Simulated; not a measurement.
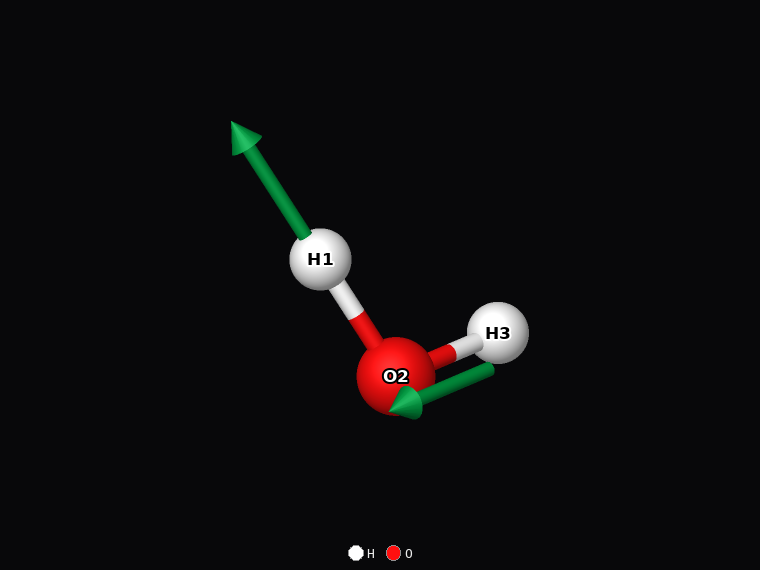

The arrows show one normal mode. Harmonic vibrations computed with RKS PBE0-D4/def2-TZVP at a stationary point of the same level.

Q: What kind of motion is it?

A: Mostly out-of-phase stretching of 2 O–H bonds.

Q: Estimate its harmonic wavenumber.

A: 3959 cm⁻¹; it is mode 3 of 3 counted from the lowest.

Time and hardware: the PBE0-D4/def2-TZVP vibrational analysis behind this (3 atoms in its input) took 0.8 s on 4 threads of AMD EPYC 7R13. The host was shared, and the program was a development build.
